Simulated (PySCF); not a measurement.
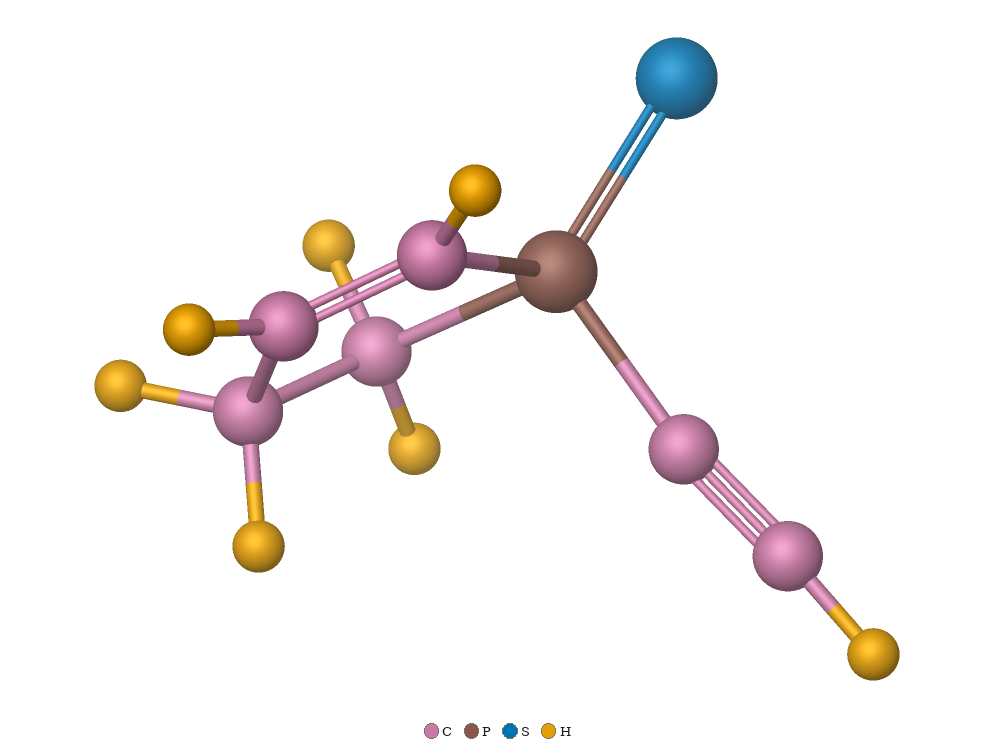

The geometry was computed by an optimisation with GFN2-xTB. No frequency run is at hand to confirm it as a minimum. Method: B3LYP/def2-SVPD, gas phase (PySCF 2.14.0). Excitations: vertical, linear response.

### Estimate the brightest of the 8 lowest singlets.

5.40 eV.

### What is the LUMO energy (Kohn–Sham orbital)?

−1.28 eV.

### Estimate the mean static polarisability.

113.4 bohr³.

### What is the lowest vertical singlet excitation?

4.16 eV.

The geometry is semi-empirical. Around P such bond lengths and angles can be off by a tenth of an ångström or more and by several degrees, and values that hang on the shape move with them.

Run time: the TDDFT B3LYP/def2-SVPD run behind this (15 atoms in its input) took 38 s on one thread of Intel Xeon 6975P-C, with a peak memory of 0.93 GiB. The host was shared with other jobs.
